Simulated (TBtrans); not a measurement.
# Methylbenzenedithiol between adatoms on two Au(111) faces, 3 x 3 cell: one junction, two ways to compute it

The conductance of methylbenzenedithiol between adatoms on two Au(111) faces, 3 x 3 cell, counted for one cell of the surface net, at zero bias, for electrons of each energy, on one geometry (PBE, SIESTA), by DZP basis; SZP basis. SZ, SZP and DZP are atomic-orbital bases of growing size. The atoms stand where they were built, without relaxation. Spin–orbit coupling is left out. Both spins are treated alike.

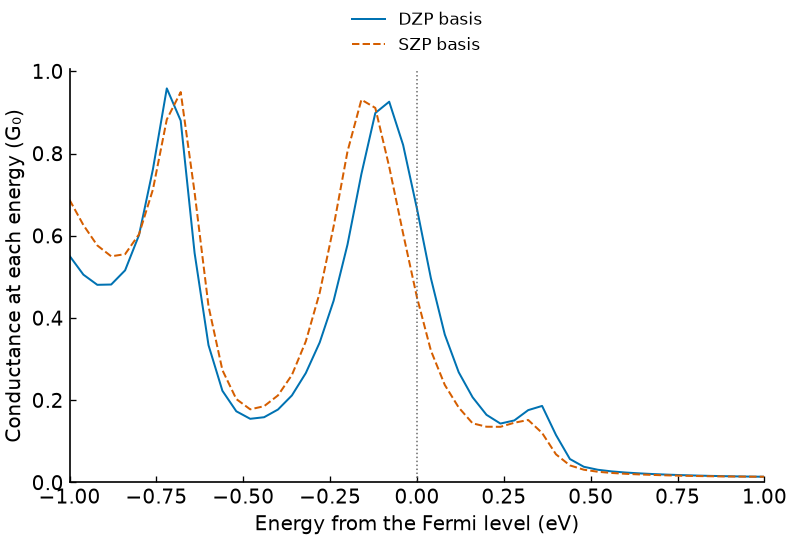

| run | conductance at the Fermi level (G₀ = 2e²/h) |
| --- | --- |
| DZP basis | 0.665 |
| SZP basis | 0.450 |

At the Fermi level the largest conductance, 0.665 G₀ (DZP basis), is 1.5 times the smallest, 0.450 G₀ (SZP basis). Over the whole window the curves differ from the first one by 0.09 (root mean square). The largest difference from the first one anywhere in the window is 0.23 G₀. Peaks and dips narrower than the step between energies can be missed or misdrawn.

Wall times in the study that this comes from, which may hold more runs than are used here (TBtrans, transmission, PBE, H6Au74C7S2, 89 atoms, k-mesh 4×4×2, transverse mesh 4×4), all on 4 MPI ranks of Arm Neoverse V1, shared host:

| basis | wall time |
| --- | --- |
| DZP | 31 min |
| SZP | 10 min |

Each time is that of one step. Some steps read the files of earlier runs, which need not all be listed here.
